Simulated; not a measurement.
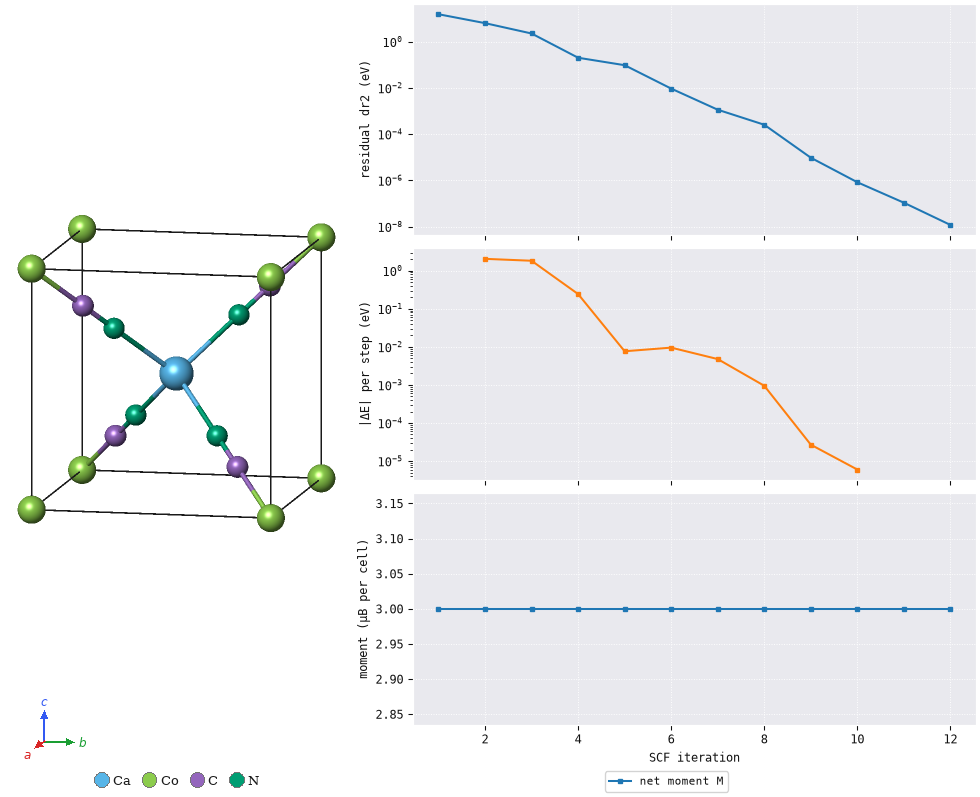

Beside the plot: the structure in its conventional cell.

The plot shows the SCF iterations of a calculation: density residual dr2, step-to-step change of the Harris–Foulkes energy, magnetic moments. Energy differences below 3 × 10⁻⁶ eV aren't drawn. dr2 is the charge part; the magnetisation has a residual of its own.

CaCoC4N4 (10 atoms in the cell), run with an electronic-structure code.

```
crystal:
  lattice:
    - [6.2915490824, 0.0, 0.0]
    - [0.0, 6.2915490824, 0.0]
    - [0.0, 0.0, 6.2915490824]
  atoms:
    - { symbol: Ca, position: [0.5, 0.5, 0.5] }
    - { symbol: Co, position: [0.0, 0.0, 0.0], spin: 2.15 }
    - { symbol: C, position: [0.1770227093, 0.1770227093, 0.1770227093] }
    - { symbol: C, position: [0.1770227093, 0.8229772907, 0.8229772907] }
    - { symbol: C, position: [0.8229772907, 0.1770227093, 0.8229772907] }
    - { symbol: C, position: [0.8229772907, 0.8229772907, 0.1770227093] }
    - { symbol: "N", position: [0.2844775219, 0.2844775219, 0.2844775219] }
    - { symbol: "N", position: [0.2844775219, 0.7155224781, 0.7155224781] }
    - { symbol: "N", position: [0.7155224781, 0.2844775219, 0.7155224781] }
    - { symbol: "N", position: [0.7155224781, 0.7155224781, 0.2844775219] }
basis:
  ecutwfc: 420
kpoints:
  mp_grid: { grid: [6, 5, 7] }
hamiltonian:
  xc: pbe
scf:
  occupations: { method: gaussian, width: 0.02 }
  max_iter: 60
output:
  forces: true
  eigenvalues: true
  stress: true
magnetization:
  spin_polarized: true
```

Run as:
```bash
dft run input.yaml --threads 1 --pin off --max-ram 2560MiB --backend cpu --events-out ev --progress --plain --runs-dir out
```

> How did this run end?

It converged, after 12 iterations. The residual falls at every step.

> How do the moments develop?

The net moment stays at 3.0 μB per cell.

> Is anything amiss with this input?

The input holds an odd setting (a mesh that breaks the symmetry). The SCF closed; whether the result suffers can't be told from this run alone.

Timing: the run behind this (10 atoms in its input) took 3.7 min of wall time on one thread of Intel Xeon Platinum 8175M (Skylake/Cascade Lake), with a peak memory of 0.99 GiB. The host was shared, and the program was a development build.
